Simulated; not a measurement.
# Bare Al-Cu alloy nanowire along [110] (46 atoms): cost and accuracy of settings, part 2 of 2

Aim: see how far forces and energy of bare Al-Cu alloy nanowire along [110] (46 atoms) move when the settings change, and what each change costs. A setting counts as converged where the r.m.s. difference of forces stays under 1 % of the r.m.s. force.

Kohn-Sham DFT, PBE, PAW (set soft_2), plane waves.

The cell: 23 Cu and 23 Al. The cell is under 6 Å thick along one periodic direction. The host structure and its lattice constant were typed by rule, without a check against the phase diagram.

So far. Step 4 (Functional r2SCAN (500 eV)): Forces differ from the reference by 96 meV/Å r.m.s., 43 % of their size. It took 2.9 min and 13 cycles; the reference's time can't be set against it, since the two runs asked for unlike analyses. Step 5 (Cutoff 350 eV): Forces differ from the reference by 2.6 meV/Å r.m.s., 1.1 % of their size, over a tolerance of 1 %; the energy by +9.5 meV/atom.

### Step 6. Accuracy high

The program's preset is set to high. The cutoff stays at 420 eV, so this doesn't test the plane-wave basis.

Contents of input.yaml:

```yaml
crystal:
  lattice:
    - [21.15, 0.0, 0.0]
    - [0.0, 20.45513, 0.0]
    - [0.0, 0.0, 5.3566]
  atoms:
    [... the 46 atom lines of step 2 ...]
kpoints:
  mp_grid: { grid: [1, 1, 4] }
hamiltonian:
  xc: pbe
scf:
  occupations: { method: fermi_dirac, width: 0.1 }
output:
  forces: true
  populations: true
  dos:
    method: { smearing: { sigma: 0.15 } }
    de: 0.1
    projected: { site_lists: { Al: [Al], Cu: [Cu] } }
  eigenvalues: true
accuracy: high
```

Launch:

```
$ dft run input.yaml --threads 4 --pin off --max-ram 8192MiB --backend cpu --events-out ev --progress --plain --runs-dir out
```

Numbers of over 12 decimals in the logs are rounded to 6 here.

The program printed:

```text
[...]
Crystal: 46 atoms, lattice volume = 2317.404 Å³
Basis set: ecut = 420 eV, 45195 PW (Γ), exchange–correlation on 320×320×90 points (8 copies of the dense FFT grid, shifted against one another)
Bands: 304, of which v1, the nominal top of the filled ones, is band 253 counted from 1 (252 counted from 0)
Symmetry: 1 space group operations
[...]
k-points: 3 of 4 (time reversal used)
[...]
SCF iter   1: F=—  HF=-164732.789464 eV  |F-HF|=—  |Δ(HF+E_count)|=         —  Δρ=3.09e-3  dr2=1.62e0  ethr=1.77e-3  ⟨swp⟩=9.7  Hψ=4162  notcnv=0  defer=49
[...]
SCF iter  11: F=—  HF=-164732.716089 eV  |F-HF|=—  |Δ(HF+E_count)|=   1.14e-6  Δρ=2.85e-6  dr2=1.82e-7  ethr=1.13e-10  ⟨swp⟩=2.0  Hψ=1546  notcnv=0  defer=52
SCF iter  12: F=-164732.716089 eV  HF=-164732.716089 eV  |F-HF|=9.46e-8  |Δ(HF+E_count)|=   1.19e-7  Δρ=8.98e-7  dr2=1.99e-8  ethr=1.98e-11  ⟨swp⟩=23.0  Hψ=4105  notcnv=0
SCF 1 converged in 12 iterations: F = -164732.716089 eV  dr2 = 1.99e-8
[...]
SCF converged after 12 iterations
Free energy (F): -164732.716089 eV
[...]
Internal energy: -164732.146493 eV  (E = F + TS)
E sigma→0 (E₀):  -164732.431291 eV
Entropy (-TS):   -0.569596 eV (-12.383 meV/atom)
Fermi energy:    0.169428 eV
[...]
Σ components = -164732.716089   (vs F -164732.716089, Δ=0.00e0)
--- Forces (eV/Å), atoms counted from 1 ---
  atom   1  Cu     0.47319266    -0.33003691    -0.01406846
  atom   2  Cu     0.51925540    -0.34350398     0.01351351
  atom   3  Cu     0.50305248     0.38910563     0.00545530
  atom   4  Cu     0.52834046     0.35728749    -0.00502161
[...]
atom  46  Al     0.16155219    -0.15069829    -0.29880130
  max |Σ_I F_I| component: 2.15e-5 eV/Å
--- Band table (eV) ---
[...]
--- Löwdin populations: 46 sites ---
  site symbol       q [e]
     0     Cu     18.6674
     1     Cu     18.6615
     2     Cu     18.6679
[...]
45     Al      3.1326
  spilling = 0.007933 (of n_electrons = 506.000000)
```

Wall time 81 s (4 threads of AMD EPYC 9R14 (Zen 4), shared host); peak memory 4.5 GiB.

Forces differ from the reference by 0.001 meV/Å r.m.s., 6.0e-4 % of their size. The change had no effect here: energy, forces and cycles are those of the reference.

### Step 7. Cutoff 250 eV

A lower cutoff means fewer plane waves; the question is what that does to the forces. It goes from 420 to 250 eV.

input.yaml: that of step 6 with these lines changed.

```diff
@@ -17,3 +17,3 @@
   dos:
-    method: { smearing: { sigma: 0.15 } }
+    method: { smearing: { sigma: 0.1 } }
     de: 0.1
@@ -21,2 +21,3 @@
   eigenvalues: true
-accuracy: high
+basis:
+  ecutwfc: "250 eV"
```

The program printed:

```text
[...]
Crystal: 46 atoms, lattice volume = 2317.404 Å³
Basis set: ecut = 250 eV, 20763 PW (Γ), exchange–correlation on 240×216×60 points (8 copies of the dense FFT grid, shifted against one another)
Bands: 304, of which v1, the nominal top of the filled ones, is band 253 counted from 1 (252 counted from 0)
Symmetry: 1 space group operations
[...]
k-points: 3 of 4 (time reversal used)
[...]
SCF iter   1: F=—  HF=-164678.482832 eV  |F-HF|=—  |Δ(HF+E_count)|=         —  Δρ=1.62e-2  dr2=3.05e0  ethr=1.77e-3  ⟨swp⟩=9.7  Hψ=4102  notcnv=0  defer=47
[...]
SCF iter  13: F=-164672.464361 eV  HF=-164672.464360 eV  |F-HF|=1.14e-6  |Δ(HF+E_count)|=   2.36e-6  Δρ=2.23e-6  dr2=9.19e-8  ethr=1.98e-11  ⟨swp⟩=22.0  Hψ=4274  notcnv=0
SCF 1 converged in 13 iterations: F = -164672.464361 eV  dr2 = 9.19e-8
[...]
SCF converged after 13 iterations
Free energy (F): -164672.464361 eV
[...]
Internal energy: -164671.908413 eV  (E = F + TS)
E sigma→0 (E₀):  -164672.186387 eV
Entropy (-TS):   -0.555948 eV (-12.086 meV/atom)
Fermi energy:    0.152791 eV
[...]
--- Forces (eV/Å), atoms counted from 1 ---
  atom   1  Cu     0.27037011    -0.26706384    -0.01459248
  atom   2  Cu     0.30031230    -0.27038434     0.01221250
  atom   3  Cu     0.25599739     0.30155639     0.00709505
  atom   4  Cu     0.28758978     0.29276671    -0.00603325
  atom   5  Cu    -0.27808724    -0.10380418    -0.00527866
  atom   6  Cu    -0.27402594    -0.27268375     0.00396733
  atom   7  Al    -0.31096295    -0.33038157    -0.06604944
  atom   8  Al     0.16755699     0.27476623     0.26350233
  atom   9  Al    -0.29631849    -0.31145684     0.05279226
  atom  10  Cu    -0.05760396     0.12476443     0.06363310
  atom  11  Cu    -0.11680830    -0.09060864     0.06590581
  atom  12  Cu     0.20323203    -0.10256996    -0.05285151
  atom  13  Cu    -0.07745706    -0.07630171    -0.06270990
  atom  14  Cu     0.20846066     0.19625570     0.04415359
[...]
atom  45  Al     0.12069891     0.11205890     0.23485829
  atom  46  Al     0.22300794     0.00438305    -0.26371223
  max |Σ_I F_I| component: 3.55e-4 eV/Å
--- Band table (eV) ---
[...]
--- Löwdin populations: 46 sites ---
  site symbol       q [e]
     0     Cu     18.6750
     1     Cu     18.6715
     2     Cu     18.6781
[...]
45     Al      3.1236
  spilling = 0.007761 (of n_electrons = 506.000000)
```

It took 40 s on 4 threads; peak memory 3.5 GiB.

Forces differ from the reference by 94 meV/Å r.m.s., 42 % of their size, far over a tolerance of 1 %; the energy by +1310 meV/atom. The setting is coarser than the default on purpose.

### Step 8. Γ point alone

Γ alone is the cheapest sampling; it is sound only if the cell is large enough.

input.yaml, the sections that differ from step 7:

```yaml
kpoints:
  mp_grid: { grid: [1, 1, 1] }
output:
  forces: true
  populations: intrinsic
  dos:
    method: { smearing: { sigma: 0.08 } }
    de: 0.1
    projected: { site_lists: { Al: [Al], Cu: [Cu] } }
  eigenvalues: true
# crystal, hamiltonian, scf: as in step 7
# basis: removed
```

The program printed:

```text
[...]
Crystal: 46 atoms, lattice volume = 2317.404 Å³
Basis set: ecut = 420 eV, 45195 PW (Γ), exchange–correlation on 288×288×72 points (8 copies of the dense FFT grid, shifted against one another)
Bands: 304, of which v1, the nominal top of the filled ones, is band 253 counted from 1 (252 counted from 0)
Symmetry: 1 space group operations
[...]
k-points: 1
[...]
SCF iter   1: F=—  HF=-164727.779524 eV  |F-HF|=—  |Δ(HF+E_count)|=         —  Δρ=6.00e-3  dr2=6.73e0  ethr=1.77e-3  ⟨swp⟩=11.0  Hψ=1433  notcnv=0  defer=11
[...]
SCF iter  14: F=-164727.079021 eV  HF=-164727.079021 eV  |F-HF|=1.04e-7  |Δ(HF+E_count)|=   2.38e-7  Δρ=1.18e-6  dr2=4.19e-8  ethr=1.98e-11  ⟨swp⟩=20.0  Hψ=1358  notcnv=0
SCF 1 converged in 14 iterations: F = -164727.079021 eV  dr2 = 4.19e-8
[...]
SCF converged after 14 iterations
Free energy (F): -164727.079021 eV
[...]
Internal energy: -164726.446873 eV  (E = F + TS)
E sigma→0 (E₀):  -164726.762947 eV
Entropy (-TS):   -0.632148 eV (-13.742 meV/atom)
Fermi energy:    0.082346 eV
[...]
--- Forces (eV/Å), atoms counted from 1 ---
  atom   1  Cu     0.65479289    -0.17132298     0.00018662
  atom   2  Cu     0.67932307    -0.18353568    -0.00004599
  atom   3  Cu     0.66519013     0.21877232    -0.00851371
  atom   4  Cu     0.70211710     0.30772617     0.00453043
  atom   5  Cu    -0.15473984     0.17672786     0.02753547
  atom   6  Cu    -0.26930071    -0.04075552    -0.02390778
  atom   7  Al     0.11841126     0.20028099    -0.14675991
  atom   8  Al     0.20129628     0.19523980     0.27889802
  atom   9  Al     0.17453818     0.11248558     0.12849799
  atom  10  Cu    -0.00547864     0.03112107     0.03887141
  atom  11  Cu     0.17966258    -0.08003511     0.13004280
  atom  12  Cu     0.20416410    -0.13328351    -0.06493896
  atom  13  Cu     0.19303381    -0.03646125    -0.10420020
  atom  14  Cu     0.22891635     0.32459846     0.08570324
[...]
atom  45  Al    -0.23245233    -0.38188936     0.21818993
  atom  46  Al    -0.22286245    -0.51939147    -0.27039606
  max |Σ_I F_I| component: 1.12e-4 eV/Å
--- Band table (eV) ---
[...]
--- intrinsic populations: 46 sites ---
  site symbol       q [e]
     0     Cu     18.5878
     1     Cu     18.5647
     2     Cu     18.6296
[...]
45     Al      3.1400
  spilling = 0.000000 (of n_electrons = 506.000000)
```

Run time: 18 s. Hardware: 4 threads; peak memory 2.4 GiB; 69 s of CPU time.

Forces differ from the reference by 228 meV/Å r.m.s., 101 % of their size, far over a tolerance of 1 %; the energy by +123 meV/atom. The setting is coarser than the default on purpose.

### Step 9. What each setting buys

Each row is set against the plane-wave reference (Kohn-Sham DFT, PBE, PAW (set soft_2), plane waves; r.m.s. force component 0.226 eV/Å). Energies are set beside the reference only for runs with its functional, potentials and electron count. Times are for 4 threads of AMD EPYC 9R14 (Zen 4), shared host. The reference's time includes grids, which some other runs skip.

```csv
run,"Δ force, r.m.s. (meV/Å)",share of r.m.s. force (%),Δ energy (meV/atom),cycles,time,host memory (GiB)
reference,-,-,-,12,95 s,5.5
dispersion D4,63.4,28.1,-,12,86 s,5.5
functional r2SCAN (500 eV),95.9,42.5,-,13,2.9 min,6.4
cutoff 350 eV,2.57,1.14,9.49,12,62 s,5.1
accuracy high,0.001,6.0e-4,0,12,81 s,4.5
cutoff 250 eV,93.9,41.6,1310,13,40 s,3.5
Γ point alone,228,101,123,14,18 s,2.4
```

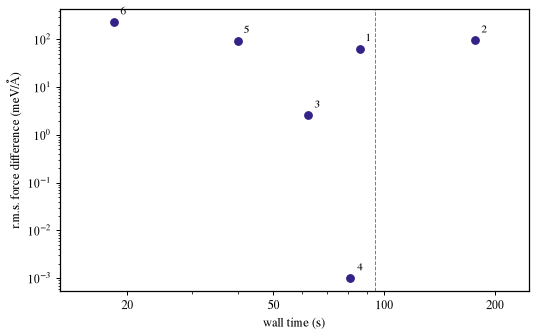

Force difference from the reference against wall time; the dashed line marks the reference's time. Points: 1 dispersion D4; 2 functional r2SCAN (500 eV); 3 cutoff 350 eV; 4 accuracy high; 5 cutoff 250 eV; 6 Γ point alone.

### Step 10. The reference in detail

With the settings judged, the reference run is read for its physics.

Neighbours are counted within 3.18 Å (Al-Al), 3.18 Å (Al-Cu), 3.18 Å (Cu-Cu).

Length of the force by element and coordination:

```csv
element,coordination,atoms,mean length of the force (eV/Å),spread,least,most
Al,all,23,0.392,0.111,0.203,0.581
Al,7,6,0.369,0.0635,0.264,0.478
Al,9,11,0.354,0.119,0.203,0.581
Al,12,6,0.485,0.0738,0.346,0.576
Cu,all,23,0.327,0.180,0.0583,0.638
Cu,7,6,0.579,0.0788,0.41,0.638
Cu,9,5,0.246,0.138,0.0621,0.414
Cu,12,12,0.235,0.0923,0.0583,0.388
```

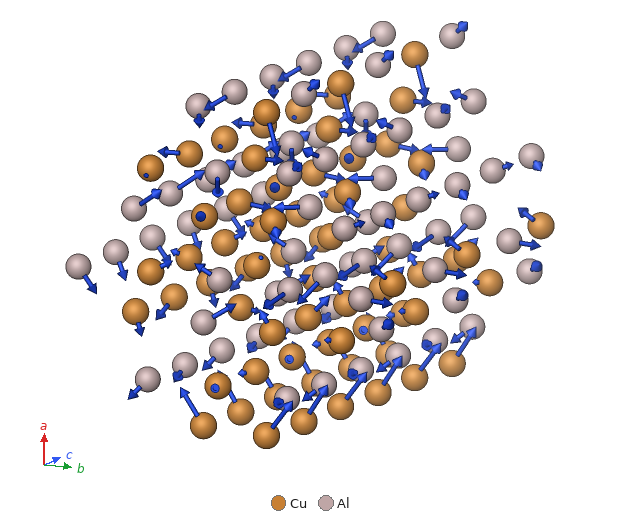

Forces as arrows; the longest in the cell is 0.638 eV/Å. 1×1×3 cells are drawn.

Density of states as counts of states in windows of 1 eV (from the Fermi level), total and the larger projections:

| from (eV) | to (eV) | total | Cu d | Al p | Al s | Cu s |
| --- | --- | --- | --- | --- | --- | --- |
| -18 | -11 | 0.0 | 0.0 | 0.0 | 0.0 | 0.0 |
| -11 | -10 | 1.0 | 0.0 | 0.2 | 0.5 | 0.3 |
| -10 | -9 | 3.7 | 0.0 | 1.1 | 1.5 | 1.1 |
| -9 | -8 | 5.9 | 0.1 | 2.0 | 2.4 | 1.3 |
| -8 | -7 | 6.6 | 0.3 | 2.8 | 2.4 | 1.1 |
| -7 | -6 | 9.7 | 1.0 | 3.9 | 2.9 | 1.8 |
| -6 | -5 | 15.1 | 4.1 | 5.1 | 3.4 | 2.3 |
| -5 | -4 | 34.6 | 23.7 | 5.1 | 2.4 | 3.0 |
| -4 | -3 | 92.2 | 81.5 | 6.7 | 1.8 | 1.5 |
| -3 | -2 | 100.9 | 90.4 | 6.5 | 2.0 | 1.3 |
| -2 | -1 | 33.2 | 19.7 | 8.6 | 2.2 | 2.0 |
| -1 | 0 | 20.0 | 3.6 | 10.1 | 2.5 | 2.3 |
| 0 | 1 | 15.0 | 1.5 | 7.6 | 2.4 | 1.9 |
| 1 | 2 | 17.2 | 1.1 | 8.1 | 3.0 | 2.5 |
| 2 | 3 | 21.6 | 0.9 | 9.4 | 3.1 | 4.0 |
| 3 | 4 | 23.8 | 0.6 | 9.6 | 2.8 | 3.2 |

The stored curve holds about 323 of the 506 electrons; the rest, give or take the few that broadening carries across the Fermi level, lie in deeper levels below its range.

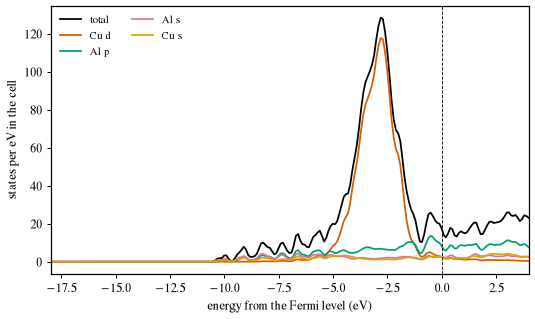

Total and projected density of states, with the broadening of the input.

The levels nearest the highest filled one (over half full), pooled over k-points and spins:

```
level less the highest filled one (eV)  occupation
                                 -0.13        1.73
                                -0.107        1.66
                                -0.038        1.43
                               -0.0185        1.34
                                -0.011        1.31
                                     0        1.26
                                0.0682       0.926
                                 0.123       0.664
                                 0.149       0.556
                                 0.233       0.286
                                 0.295       0.164
                                 0.374       0.078
```

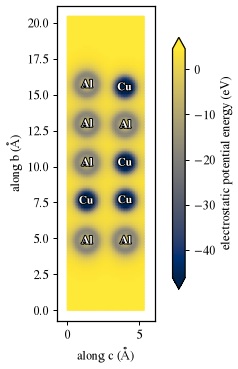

Electrostatic potential energy in the cb plane at fractional x = 0.494, with atoms of Al and Cu within 0.2 Å of it. With pseudopotentials it is smooth inside the atoms' cores, unlike the true potential. The map starts off the cell's origin, so that atoms lie inside it.

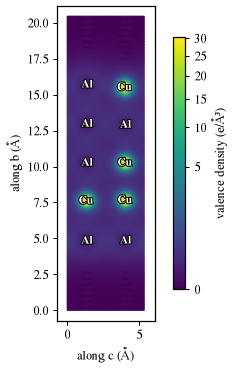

Valence density in the cb plane at fractional x = 0.494, with atoms of Al and Cu within 0.2 Å of it. It is the smooth field of the valence electrons, not physical close to the nuclei. The map starts off the cell's origin, so that atoms lie inside it. The colour scale is stretched toward low values.

Forces differ by site in this geometry: Cu atoms with 7 neighbours bear 0.58 eV/Å on average, against 0.24 eV/Å for those with 12. Within 0.4 eV of the Fermi level the largest share is Al p (54 % of the projected weight).

### Step 11. Structure statistics

Bonds and neighbours are counted at the geometry of the runs.

Normalised to the volume that the atoms fill. Pair distribution functions g(r), in bins of 0.2 Å:

```
r (Å)  total  Al-Al  Al-Cu  Cu-Cu
 2.40   0.12   0.00   0.00   0.47
 2.60   7.57   3.49   7.61  11.55
 2.80   3.11   6.51   2.58   0.74
 3.00   0.00   0.00   0.00   0.00
 3.20   0.00   0.00   0.00   0.00
 3.40   0.00   0.00   0.00   0.00
 3.60   0.53   0.00   0.47   1.16
 3.80   1.59   1.25   1.83   1.46
 4.00   0.13   0.35   0.09   0.00
 4.20   0.00   0.00   0.00   0.00
 4.40   0.73   0.00   0.69   1.54
 4.60   4.06   2.90   4.38   4.61
 4.80   0.83   1.84   0.70   0.06
 5.00   0.03   0.11   0.00   0.00
 5.20   0.66   0.40   0.38   1.48
 5.40   1.25   2.10   0.77   1.40
 5.60   0.17   0.18   0.16   0.17
 5.80   0.69   0.20   0.69   1.18
 6.00   1.80   1.69   2.08   1.37
 6.20   0.15   0.26   0.15   0.04
 6.40   0.30   0.10   0.25   0.60
 6.60   0.38   0.51   0.39   0.26
 6.80   0.32   0.15   0.18   0.77
 7.00   2.16   1.18   2.34   2.79
 7.20   1.04   1.99   1.01   0.13
 7.40   0.13   0.13   0.11   0.15
 7.60   0.19   0.24   0.22   0.07
 7.80   0.32   0.05   0.33   0.57
```

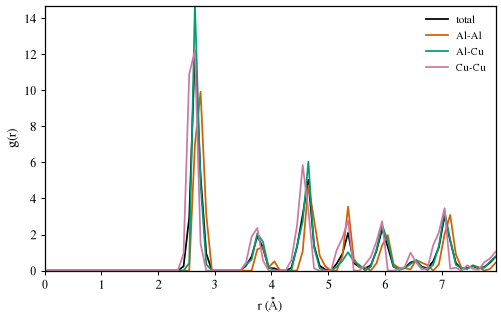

Pair distribution functions, with peaks cut at 14.

Neighbours by pair of elements; one cutoff, the widest of the pairs' first minima of g(r), serves all pairs of this metal:

```
pair A-B  cutoff (Å)  bonds  mean length (Å)  spread (Å)  shortest (Å)  B about A  A about B
   Al-Al        3.18     54             2.73       0.056          2.65       4.70       4.70
   Al-Cu        3.18    105             2.67       0.047          2.57       4.57       4.57
   Cu-Cu        3.18     63             2.61       0.061          2.42       5.48       5.48
```

How many atoms have how many bonded neighbours:

| element | mean | 7 | 9 | 12 |
| --- | --- | --- | --- | --- |
| Al | 9.26 | 6 | 11 | 6 |
| Cu | 10.0 | 6 | 5 | 12 |

With the cutoffs above, 48 % of Al atoms have 9 and 52 % of Cu atoms have 12 bonded neighbours.

The surroundings of Cu16, which has 9 bonded neighbours where the commonest count for Cu is 12, nearest first, numbered as they follow in the input and with coordinates relative to it.

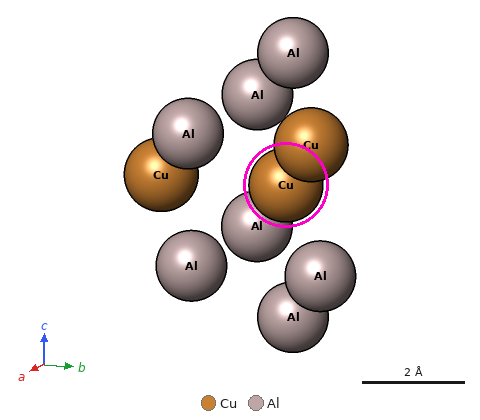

The atoms of the table, within 2.7 Å (arrows a, b, c point along x, y, z); some may hide others; the central atom is ringed.

```csv
atom,x,y,z,distance (Å),bonds,Fx,Fy,Fz (eV/Å)
Cu16,0.00,0.00,0.00,0.00,9,0.01,-0.09,-0.08
Cu36,1.86,1.28,1.31,2.61,7,0.16,-0.36,0.11
Al31,1.89,-1.26,-1.35,2.64,12,-0.32,-0.46,0.13
Cu12,0.02,-2.65,0.00,2.65,12,0.24,-0.12,-0.05
Al33,1.89,-1.33,1.32,2.66,12,-0.38,-0.32,-0.16
Al18,-0.10,0.11,2.67,2.67,9,0.17,0.30,-0.30
Al18,-0.10,0.11,-2.69,2.69,9,0.17,0.30,-0.30
Al17,-1.91,-1.37,1.32,2.70,9,-0.18,-0.21,-0.11
Al15,-1.90,-1.38,-1.34,2.71,9,-0.12,-0.23,0.13
Al35,1.84,1.47,-1.35,2.72,7,-0.08,0.30,0.23
```

The column of bonds counts only the pairs Al-Al within 3.18 Å, Al-Cu within 3.18 Å, Cu-Cu within 3.18 Å; other neighbours, such as metal atoms beside each other in a compound, aren't counted, and periodic images can show an atom twice.

### Step 12. Outcome

```yaml
free_energy_per_atom: -3581.1460 eV/atom
r_m_s_force_component: 0.2257 eV/Å
wall_time_of_the_7_dft_runs: 9.3 min
```

Tightening the reference moves its forces by 6.0e-4 % with the preset high at the same cutoff, within the tolerance. No finished run tests a higher cutoff or a denser k-mesh on its own, so convergence there is open, and in a cell without a clear gap sampling can be the largest error. Of the other numerical variants, cutoff 350 eV (1.1 %), cutoff 250 eV (42 %) and Γ point alone (101 %) lie over 1 %. Accuracy high had no effect here: forces stay within 0.002 meV/Å and the energy within 0.002 meV/atom. Among the changes of functional, dispersion, potentials or spin set against this reference, functional r2SCAN (500 eV) moves the forces most, by 96 meV/Å r.m.s. (43 %).

19 levels are partly filled, by over 2 % (on the run's k-points), as in a metal. Forces differ by site in this geometry: Cu atoms with 7 neighbours bear 0.58 eV/Å on average, against 0.24 eV/Å for those with 12. With the cutoffs above, 48 % of Al atoms have 9 and 52 % of Cu atoms have 12 bonded neighbours.

Caveats: The geometry was minimised with a classical potential and isn't relaxed at this level: its force components are 0.23 eV/Å r.m.s.

[Logs are printed without paths, hosts, clocks, repeated set-up lines and the standing remarks that a program may print on its own settings, such as how far it seeks lower states.]

[Hosts, paths, dates, database ids (printed as entryN), source tags and the programs' standing remarks are cut or masked in the printed files.]
